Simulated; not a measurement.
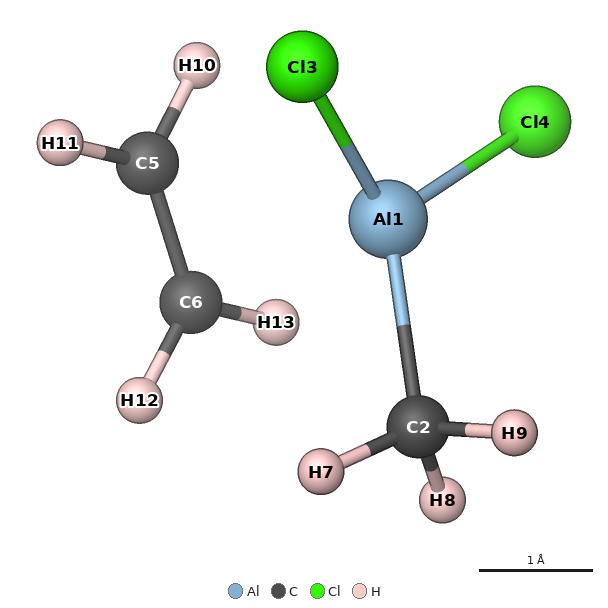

The computed structure is the end point of a PBE0-D4/def2-TZVP optimisation.

Estimate the angles C2–Al1–Cl3, C2–Al1–Cl4, Cl3–Al1–Cl4, Al1–C2–H7, Al1–C2–H8, Al1–C2–H9, C6–C5–H10, C6–C5–H11, C5–C6–H12, C5–C6–H13.

```tsv
angle	degrees
C2–Al1–Cl3	118.2
C2–Al1–Cl4	119.3
Cl3–Al1–Cl4	114.6
Al1–C2–H7	111.9
Al1–C2–H8	112.5
Al1–C2–H9	108.9
C6–C5–H10	121.4
C6–C5–H11	121.7
C5–C6–H12	121.5
C5–C6–H13	121.3
```

Cost: the PBE0-D4/def2-TZVP run behind this (13 atoms in its input) took 4.5 min (wall time) on 8 threads of Intel Xeon at 2.5 GHz. The host was shared, so the time is rough. The program was a development build.
